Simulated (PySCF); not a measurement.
# C5H6F2GeN2: what the fields show

```tsv
atom	x (Å)	y (Å)	z (Å)
F	-3.5563	0.7893	-0.3085
C	-2.9226	-0.4052	-0.1995
F	-3.3854	-0.9691	0.9440
C	-1.4296	-0.2132	-0.1350
C	-0.8270	0.5438	0.8651
N	0.4849	0.6985	0.9021
C	1.2132	0.1134	-0.0432
Ge	3.1332	0.4421	0.1131
C	0.5948	-0.6432	-1.0361
N	-0.7141	-0.8059	-1.0823
H	-3.2189	-1.0382	-1.0481
H	-1.4037	1.0265	1.6422
H	3.5090	1.6209	-0.7189
H	3.4429	0.7172	1.5373
H	3.8998	-0.7367	-0.3882
H	1.1722	-1.1314	-1.8114
```

Geometry: GFN2-xTB.

All numbers below come from PBE0/pcSseg-1, SCF density, gas phase, non-relativistic in PySCF.

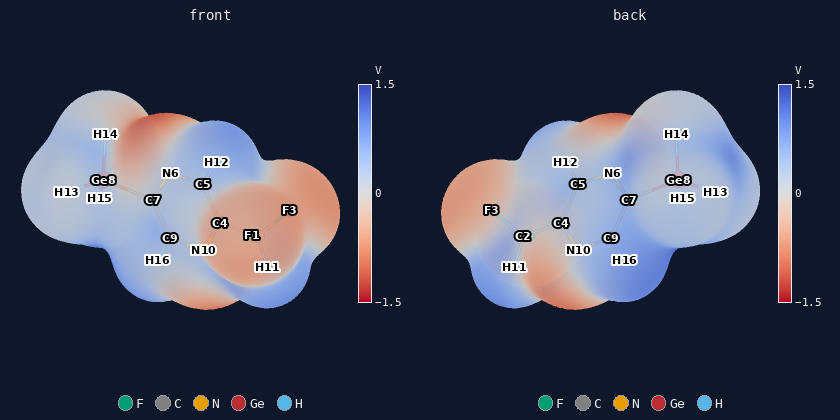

Figure 1. The electrostatic potential painted on the density surface at 0.001 e/bohr³, seen from the front and from behind; red is negative and blue positive.

Question: Describe the electrostatic potential map.

Answer: The most negative region (about −1.1 V) lies over N6, the most positive (about +1.1 V) over Ge8 and H16. N6 is the likeliest acceptor of a hydrogen bond.

Question: What dipole moment does the calculation give?

Answer: Its dipole moment is 2.07 D.

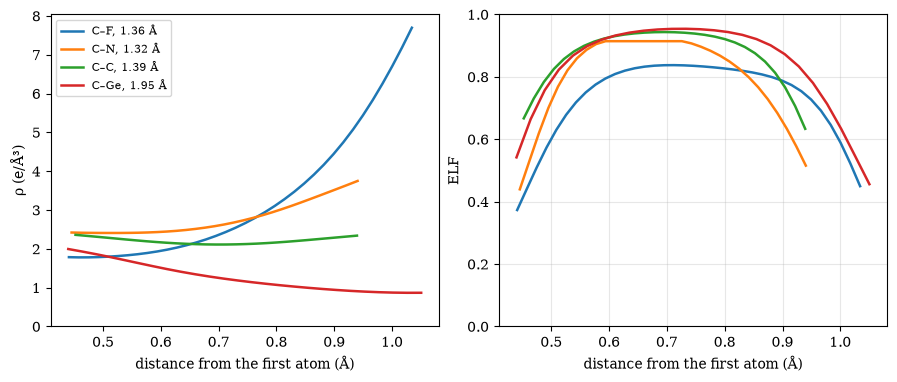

Figure 2. Total electron density and electron localisation function along straight lines between neighbouring atoms. The curves leave out the atomic cores.

Question: Compare the contacts.

Answer: C–F (1.36 Å): the density is about 2.2 e/Å³ at the midpoint, with its minimum of 1.8 e/Å³ about 0.5 Å from C; the ELF peaks at about 0.85 between the atoms; a polar covalent bond.
C–N (1.32 Å): ρ is about 2.5 e/Å³ halfway; the ELF peaks at about 0.90 between the atoms (a covalent bond).
C–C (1.39 Å): ρ at the midpoint is about 2.1 e/Å³; the ELF peaks at about 0.95 between the atoms: localised, covalent bonding.
C–Ge (1.95 Å): ρ at the midpoint is about 0.88 e/Å³; the ELF peaks at about 0.95 in the valence shell of C, 0.7 Å from its nucleus, and is about 0.70 at the midpoint.

Cost: the PBE0/pcSseg-1 NMR shielding run behind this (16 atoms in its input) needed 52 s on one thread of Arm Neoverse V1, with a peak memory of 1.1 GiB. The host was shared with other jobs.
